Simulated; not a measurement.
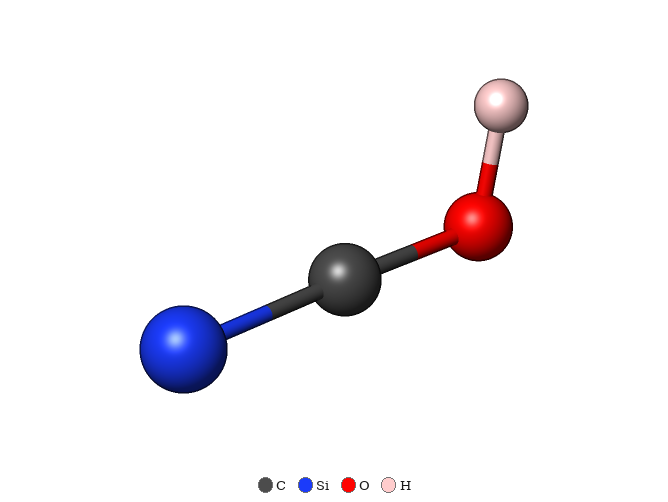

The picture shows a molecular structure as a ball-and-stick model.

State: charge −1, singlet. The computed structure is the end point of a PBE0-D4/def2-TZVPD optimisation. No frequency run is at hand to confirm it as a minimum.

### Which formula does it have?

CHOSi(-), 4 atoms: 1 carbon, 1 hydrogen, 1 oxygen and 1 silicon.

### Count the bonded pairs by element.

1 C–Si, 1 C–O, 1 O–H. Sticks follow a distance rule.

Timing: the PBE0-D4/def2-TZVPD run behind this (4 atoms in its input) took 11 s of wall time on 2 threads of Arm Neoverse V1. The host was shared, so the time is rough. The program was a development build.
